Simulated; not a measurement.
# Liquid germanium from first principles

48 atoms of germanium, liquid at about 1240 K and 5.60 g/cm³, followed by molecular dynamics with forces from PBEsol. The plot shows the mean square of the distance that atoms have moved after a given time.

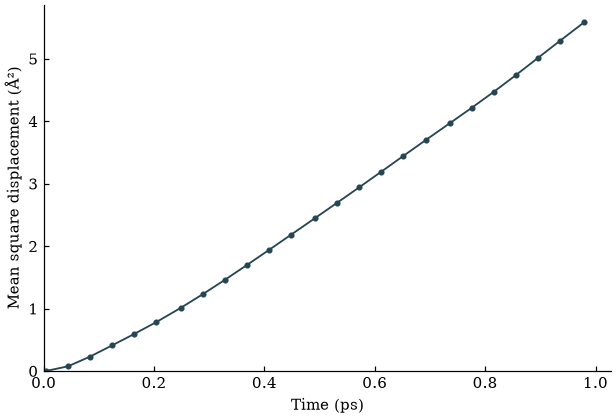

Ge reaches 5.6 Å² after 1.0 ps. The slope of the second half, divided by six, gives a diffusion coefficient of about 1 × 10⁻⁴ cm²/s; a run this short in a cell this small gives such values only roughly.

Values given without a source come from calculations.

Run time: 45 min on 8 threads of Arm Neoverse V2, shared host (dynamics of 750 steps, PBEsol, Ge, 48 atoms, k-mesh 1×1×1, cutoff 420 eV).
